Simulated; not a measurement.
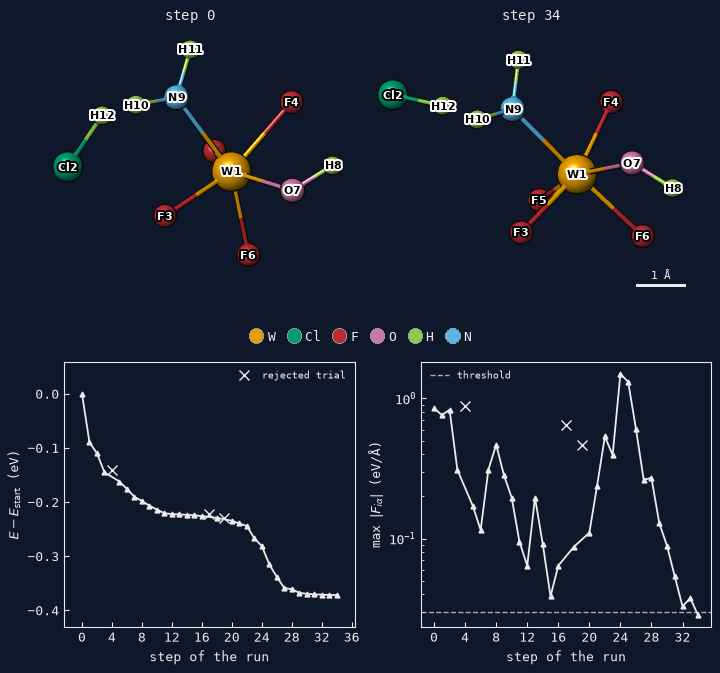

First and last geometry of a relaxation of WNH$_{4}$OClF$_{4}$, with the history of the run. A ball-and-stick model, seen at a tilt.

The run was meant to prepare an end point of a later path (reaction) calculation, from a guessed geometry; whether the relaxed structure still is that end point isn't judged here.

These are results of RKS PBE/def2-SVP, not measurements. (no spin polarisation; force threshold 0.03 eV/Å; at most 50 steps)

Question: Did the run converge, and what did it change?

Answer: It converged. Cl2 moves most after the best rigid fit: 1.52 Å. Largest moves by element: Cl 1.52 Å, F 1.20 Å, O 0.59 Å, H 0.49 Å, N 0.28 Å, W 0.11 Å. Near-neighbour distances that change, for instance: W1–N9 2.040 → 1.985 Å, W1–F4 1.904 → 1.869 Å, Cl2–H12 1.341 → 1.314 Å, W1–F6 1.889 → 1.911 Å. Among the angles between lasting bonds that change: F3–W1–F5 116.0° → 88.4°, F4–W1–F6 120.0° → 98.4°, F6–W1–N9 156.9° → 174.6°. After 31 accepted moves (34 points after the start) the energy has fallen by 0.372 eV. Largest force component: 0.85 eV/Å at the start, 0.028 eV/Å at the end. The line search rejected the trial steps at points 4, 17, 19 of the run, counted from 0. The run took 93 s on 4 threads of Intel(R) Xeon(R) Platinum 8175M CPU @ 2.50GHz (Skylake/Cascade Lake) (shared host), peak memory 0.26 GiB.

Limits of the set-up: the start holds two separate molecules, 2.3 Å apart at their closest, whose relative position is a soft coordinate and is computed without a dispersion correction.
